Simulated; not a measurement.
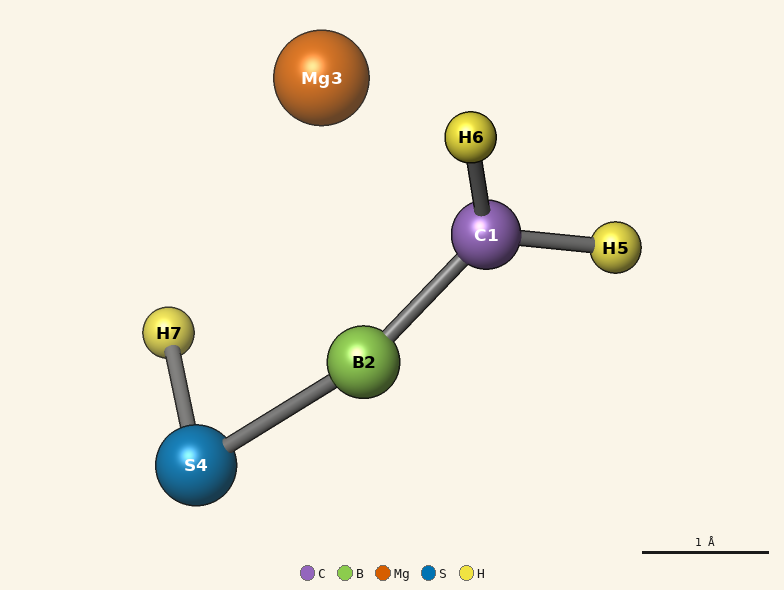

The computed structure is the end point of a PBE-D4/def2-SVP optimisation. No frequency run is at hand to confirm it as a minimum.

Question: How are the neighbours of atom 4 arranged?

Answer: S4 has 2 neighbours (B2 at 1.72, H7 at 1.47 Å); the arrangement is bent.

Question: What is the geometry at B2?

Answer: B2 has 2 neighbours (C1 at 1.42, S4 at 1.72 Å); the arrangement is bent.

The run behind this (7 atoms in its input) took 32 s on 2 threads of Arm Neoverse V1. The host was shared, so the time is rough. The program was a development build.
